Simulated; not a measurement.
Geometry relaxation of WSCl₄

The run: geometry relaxation of WSCl₄. Method and program: RKS PBE-D4/def2-SVP.

Figures and captions count atoms from 1; the log counts them from 0 in places.

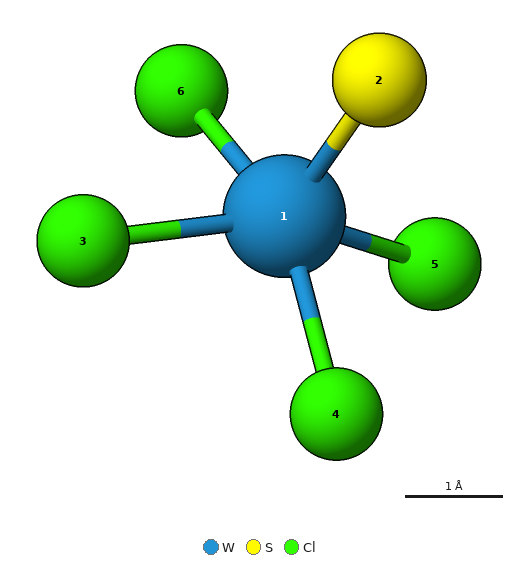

*The starting structure (ball-and-stick view, seen at a tilt; atoms are numbered from 1 in the order of the input). Sticks mark near contacts.*

Input file:
```yaml
crystal:
  periodic: [false, false, false]
  atoms:
    - { symbol: W, position_ang: [-6.4e-05, -8.3e-05, 0.023518] }
    - { symbol: S, position_ang: [0.002904, -0.007344, 2.139929] }
    - { symbol: Cl, position_ang: [2.244756, 0.013717, -0.544017] }
    - { symbol: Cl, position_ang: [-0.012327, 2.247409, -0.533362] }
    - { symbol: Cl, position_ang: [-2.246555, -0.009867, -0.537641] }
    - { symbol: Cl, position_ang: [0.011296, -2.243832, -0.548426] }
basis:
  gaussian: { orbitals: def2-SVP }
hamiltonian:
  xc: pbe
  dispersion: d4
output:
  forces: true
relax:
  f_tol: 0.003
  max_steps: 120
```

Run on 1 thread of Arm Neoverse V2, 24 GiB of memory available, shared host.

Run as:
```bash
dft run input.yaml --threads 1 --pin off --max-ram 2560MiB --backend cpu --events-out ev --progress --plain --runs-dir out
```

Output:
```
The last accepted step is kept in [file] (removed where the run ends without a failure and the disk answers)
Engine: dft, aarch64-unknown-linux-gnu
Functional definition: PBE
  parameter kappa = 0.804
  parameter beta = 0.06672455060314922
  exchange = pbe_x(kappa = kappa, mu = beta*pi^2/3)
  correlation = pbe_c(beta = beta)
1292 factors; their error is unknown
mean field evaluation 1: about -62713.8215 eV, gradient 2.8e1 eV
mean field evaluation 2: about -62665.6078 eV, gradient 1.5e2 eV
mean field evaluation 4: about -62715.0439 eV, gradient 1.5e1 eV
mean field evaluation 8: about -62715.7358 eV, gradient 2.0e-1 eV
mean field evaluation 16: about -62715.6401 eV, gradient 8.6e-4 eV
mean field -62715.64008173 eV, -2304.7572628160 hartree, gradient 3.4e-5 eV, S^2 0.000000; 0 other end points of the search recorded, 0 dependent functions left out
the calculation of the forces begins
reference -62715.64014741 eV, -2304.7572652298 hartree; 49, 49 occupied and 73, 73 virtual orbitals, 1292 factors
relax step   1: F+E_penalty+E_count = -62716.03035116 eV  Δ(F+E_penalty+E_count) = +0.000e0 eV  max|allowed force component| = 5.501e-3 eV/Å  Δτ_max = 0.0000 Å  (29 SCF iters, accepted)
these checks for a lower state are left out or cut short: starts, cluster_reference, orbital_swaps, neighbouring_geometries, increment
1292 factors; their error is unknown
mean field -62715.64011893 eV, -2304.7572641831 hartree, gradient 2.0e-5 eV, S^2 0.000000; 0 other end points of the search recorded, 0 dependent functions left out
the calculation of the forces begins
reference -62715.64018461 eV, -2304.7572665968 hartree; 49, 49 occupied and 73, 73 virtual orbitals, 1292 factors
relax step   2: F+E_penalty+E_count = -62716.03035160 eV  Δ(F+E_penalty+E_count) = -4.342e-7 eV  max|allowed force component| = 3.309e-3 eV/Å  Δτ_max = 0.0006 Å  (32 SCF iters, accepted)
these checks for a lower state are left out or cut short: starts, cluster_reference, orbital_swaps, neighbouring_geometries, increment
1292 factors; their error is unknown
mean field -62715.64010611 eV, -2304.7572637119 hartree, gradient 2.4e-5 eV, S^2 0.000000; 0 other end points of the search recorded, 0 dependent functions left out
the calculation of the forces begins
reference -62715.64017179 eV, -2304.7572661256 hartree; 49, 49 occupied and 73, 73 virtual orbitals, 1292 factors
relax step   3: F+E_penalty+E_count = -62716.03035246 eV  Δ(F+E_penalty+E_count) = -8.665e-7 eV  max|allowed force component| = 3.936e-5 eV/Å  Δτ_max = 0.0003 Å  (20 SCF iters, accepted)
1292 factors; their error is unknown
mean field evaluation 32: about -62715.6401 eV, gradient 2.4e-5 eV
```

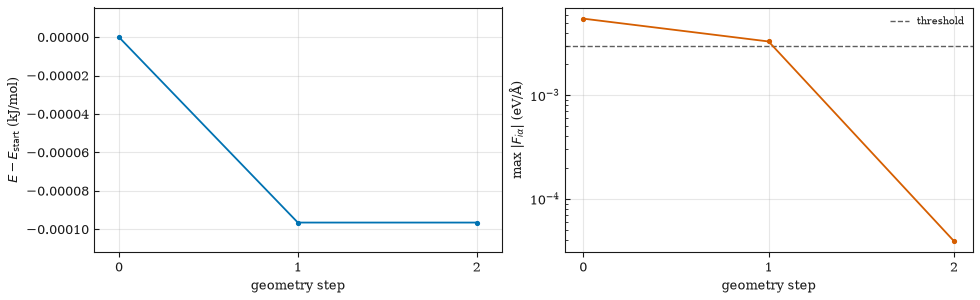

*Progress of the relaxation, step by step (the first geometry is step 0 here and step 1 in the log).*

No atom moves by more than 0.005 Å after the best rigid fit. After 2 geometry steps the energy has fallen by next to nothing (0.0 kJ/mol). Largest force component: 0.0055 eV/Å at the start, under 0.0001 eV/Å at the end.

```
mean field -62715.64010611 eV, -2304.7572637119 hartree, gradient 2.4e-5 eV, S^2 0.000000; 1 other end points of the search recorded, 0 dependent functions left out
the calculation of the forces begins
reference -62715.64017179 eV, -2304.7572661256 hartree; 49, 49 occupied and 73, 73 virtual orbitals, 1292 factors
Total energy: -62716.03041814 eV, -2304.7716074145 hartree
Atom 0 at     0.000036    -0.000079     0.023603 Å, force     0.000028    -0.000010     0.000007 eV/Å
Atom 1 at     0.003015    -0.007223     2.140188 Å, force    -0.000019    -0.000013    -0.000019 eV/Å
Atom 2 at     2.244939     0.013629    -0.544040 Å, force    -0.000039     0.000016    -0.000011 eV/Å
Atom 3 at    -0.012563     2.247501    -0.533359 Å, force     0.000028     0.000002    -0.000000 eV/Å
Atom 4 at    -2.246448    -0.009984    -0.537822 Å, force    -0.000018     0.000009     0.000005 eV/Å
Atom 5 at     0.011031    -2.243844    -0.548569 Å, force     0.000020    -0.000003     0.000019 eV/Å
Dipole moment:     0.000169    -0.000390     0.117155 e Å
```

Trajectory as extended XYZ (Å, eV, eV/Å), 3 frames, from step=1 to step=3:
```
6
Properties=species:S:1:pos:R:3:forces:R:3 step=1 energy=-62716.03035
W    -0.0001   -0.0001    0.0235   -0.0002  -0.0006  -0.0027
S     0.0029   -0.0073    2.1399    0.0001   0.0003   0.0055
Cl    2.2448    0.0137   -0.5440    0.0025  -0.0002  -0.0007
Cl   -0.0123    2.2474   -0.5334   -0.0009   0.0021  -0.0006
Cl   -2.2466   -0.0099   -0.5376   -0.0006  -0.0004  -0.0007
Cl    0.0113   -2.2438   -0.5484   -0.0010  -0.0012  -0.0008
6
Properties=species:S:1:pos:R:3:forces:R:3 step=2 energy=-62716.03035
W     0.0001   -0.0001    0.0237    0.0007   0.0005   0.0016
S     0.0031   -0.0071    2.1403   -0.0002  -0.0003  -0.0033
Cl    2.2451    0.0136   -0.5440   -0.0022   0.0001   0.0004
Cl   -0.0128    2.2476   -0.5333    0.0007  -0.0014   0.0003
Cl   -2.2463   -0.0101   -0.5379   -0.0003   0.0007   0.0004
Cl    0.0107   -2.2438   -0.5487    0.0013   0.0005   0.0005
6
Properties=species:S:1:pos:R:3:forces:R:3 step=3 energy=-62716.03035
W     0.0000   -0.0001    0.0236    0.0000   0.0000   0.0000
S     0.0030   -0.0072    2.1402    0.0000   0.0000   0.0000
Cl    2.2449    0.0136   -0.5440    0.0000   0.0000   0.0000
Cl   -0.0126    2.2475   -0.5334    0.0000   0.0000   0.0000
Cl   -2.2464   -0.0100   -0.5378    0.0000   0.0000   0.0000
Cl    0.0110   -2.2438   -0.5486    0.0000   0.0000   0.0000
```

Key numbers:

- outcome: converged
- total energy: −62716.0304 eV
- mean-field energy: −62715.6402 eV
- largest force (length of the vector) at the end: under 0.001 eV/Å
- wall time: 22 s
- peak memory: 0.19 GiB
